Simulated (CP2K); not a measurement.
# The C K edge of ethynylacetonitrile in the gas phase

The C K edge of one free molecule of ethynylacetonitrile (C₄H₃N), computed by linear-response time-dependent DFT in CP2K (PBE with 45 % exact exchange, aug-cc-pVDZ basis) at a relaxed geometry; the core level is corrected by the GW2X method. Each line is drawn as a Gaussian of 0.6 eV full width. Dashed lines mark the ionisation thresholds.

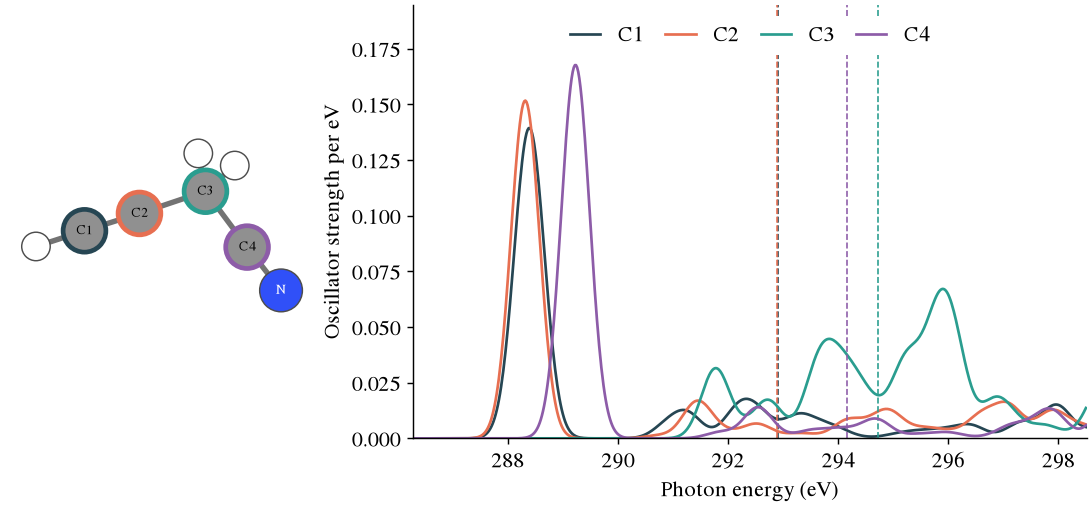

The first maxima lie at 288.3 eV for C2 (bonded to two C), 288.4 eV for C1 (bonded to C and H), 289.2 eV for C4 (bonded to C and N) and 291.8 eV for C3 (bonded to two C and two H). The level of C3 is the deepest: its ionisation energy, 294.7 eV, exceeds that of C2 by 1.8 eV. Against measured spectra such C 1s lines come out up to 2.5 eV too high, by how much varies from molecule to molecule. Vibrations aren't included. Past the threshold the finite basis replaces the continuum by separate lines, which shouldn't be read one by one.

Run time: 30 s on 2 threads of Arm Neoverse V2, shared host (CP2K, core-level spectrum, PBEh(45%), all-electron, C4H3N, 8 atoms, basis aug-cc-pVDZ).
